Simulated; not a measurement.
**C2H2BF (SMILES C#CBF) at BHLYP/6-311+G(d,p)**

What is the energy change on altering one bond length of C2H2BF at BHLYP/6-311+G**? 

The results are computed with an electronic-structure code.

68 further runs of the same task are left out: 68 set aside as unsound or not needed. Runs told in other sessions of the task aren't counted.

**1. The system as given**

C2H2BF: 6 atoms, total charge 0, spin state singlet. SMILES: `C#CBF`. The coordinates come from a PBE0-D4/def2-TZVP relaxation.

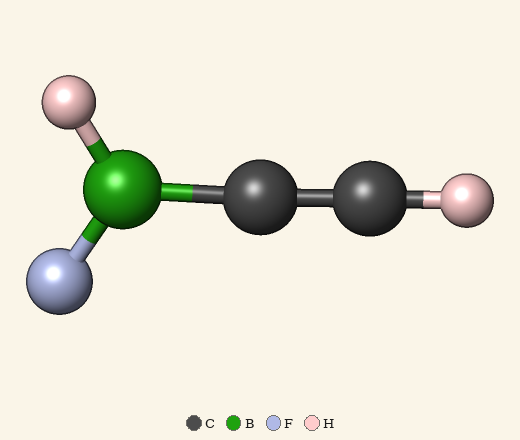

The structure, seen from a chosen angle (carbon dark grey, boron green, fluorine light blue, hydrogen pink).

**2. A single-point energy at BHLYP/6-311+G(d,p)**

File molecule.yaml:

```yaml
crystal:
  periodic: [false, false, false]
  atoms:
    - {symbol: C, position_ang: [-0.021100, 0.988400, -1.258500]}
    - {symbol: C, position_ang: [0.000900, 0.222400, -0.327200]}
    - {symbol: B, position_ang: [0.026000, -0.684600, 0.891800]}
    - {symbol: F, position_ang: [0.064900, -1.994400, 0.729000]}
    - {symbol: H, position_ang: [-0.040400, 1.658500, -2.087600]}
    - {symbol: H, position_ang: [0.011700, -0.254300, 2.006400]}
basis:
  gaussian:
    orbitals: 6-311+G_st__st_.json
accuracy: high
output: {orbitals: {seedname: orbitals}}
hamiltonian:
  xc: {name: BHLYP}
```

The basis set 6-311+G** is read from a file made from the Basis Set Exchange's data (not shown).

The run is started by

```console
$ dft run molecule.yaml --threads 1 --pin off --max-ram 2610MiB --events-out events.jsonl --progress --plain --runs-dir runs
```

Log:

```text
Warning: RAYON_NUM_THREADS=1 ignored (pool sized by the plan → 1); use --threads N
Functional definition: BHLYP
  name "BHLYP"
  parameter a = 0.5
  exchange = (1 - a)*b88_x + a*exact_x
  correlation = lyp_c
1770 factors; integrals over basis functions are off by at most 3.4e-9 eV
mean field evaluation 1: about -5494.4018 eV, gradient 4.2e1 eV
mean field evaluation 2: about -5495.5945 eV, gradient 3.7e1 eV
mean field evaluation 4: about -5498.1600 eV, gradient 2.5e0 eV
mean field evaluation 8: about -5498.1765 eV, gradient 2.9e-2 eV
mean field evaluation 16: about -5498.1765 eV, gradient 4.4e-6 eV
mean field -5498.17653368 eV, -202.0542608149 hartree, gradient 7.1e-8 eV, S^2 0.000000; 0 other end points of the search recorded, 0 dependent functions left out
reference -5498.17656302 eV, -202.0542618930 hartree; 14, 14 occupied and 86, 86 virtual orbitals, 1770 factors
Total energy: -5498.17656302 eV, -202.0542618930 hartree
```

It took 6 s on 1 thread of Arm Neoverse V1, shared host; peak memory 0.26 GiB.

**3. The distorted shape**

File molecule.yaml:

```yaml
crystal:
  periodic: [false, false, false]
  atoms:
    - {symbol: C, position_ang: [-0.026934, 1.184851, -1.234082]}
    - {symbol: C, position_ang: [-0.004934, 0.418851, -0.302782]}
    - {symbol: B, position_ang: [0.020166, -0.488149, 0.916218]}
    - {symbol: F, position_ang: [0.064900, -1.994400, 0.729000]}
    - {symbol: H, position_ang: [-0.046234, 1.854951, -2.063182]}
    - {symbol: H, position_ang: [0.005866, -0.057849, 2.030818]}
basis:
  gaussian:
    orbitals: 6-311+G_st__st_.json
hamiltonian:
  xc: {name: BHLYP}
accuracy: high
output: {orbitals: {seedname: orbitals}}
```

The basis set 6-311+G** is read from a file made from the Basis Set Exchange's data (not shown).

The run is started by

```console
$ dft run molecule.yaml --threads 1 --pin off --max-ram 2610MiB --events-out events.jsonl --progress --plain --runs-dir runs
```

Log:

```text
Warning: RAYON_NUM_THREADS=1 ignored (pool sized by the plan → 1); use --threads N
Functional definition: BHLYP
  name "BHLYP"
  parameter a = 0.5
  exchange = (1 - a)*b88_x + a*exact_x
  correlation = lyp_c
1769 factors; integrals over basis functions are off by at most 3.5e-9 eV
mean field evaluation 1: about -5493.6357 eV, gradient 4.3e1 eV
mean field evaluation 2: about -5494.3281 eV, gradient 4.3e1 eV
mean field evaluation 4: about -5497.5646 eV, gradient 1.9e0 eV
mean field evaluation 8: about -5497.5754 eV, gradient 2.0e-1 eV
mean field evaluation 16: about -5497.5755 eV, gradient 1.8e-5 eV
mean field -5497.57554226 eV, -202.0321747877 hartree, gradient 1.6e-8 eV, S^2 0.000000; 0 other end points of the search recorded, 0 dependent functions left out
reference -5497.57557211 eV, -202.0321758844 hartree; 14, 14 occupied and 86, 86 virtual orbitals, 1769 factors
Total energy: -5497.57557211 eV, -202.0321758844 hartree
```

Wall time 6 s (1 thread of Arm Neoverse V1, shared host); peak memory 0.25 GiB.

**4. Results**

Level: BHLYP/6-311+G**.

| quantity | value |
| --- | --- |
| first shape: total energy | -202.05426 Eh |
| first shape: HOMO energy | -9.76 eV |
| first shape: LUMO energy | -0.93 eV |
| first shape: HOMO–LUMO gap | 8.83 eV |
| distorted shape: total energy | -202.03218 Eh |
| distorted shape: HOMO energy | -10.05 eV |
| distorted shape: LUMO energy | -1.48 eV |
| distorted shape: HOMO–LUMO gap | 8.57 eV |
| energy change with the B3–F4 bond stretched from 1.320 to 1.519 Å | 0.601 eV |

**Reading.** With the B3–F4 bond stretched from 1.320 to 1.519 Å the energy rises by 0.60 eV (58.0 kJ/mol). The first shape isn't relaxed at this level, so the change isn't measured from a minimum.
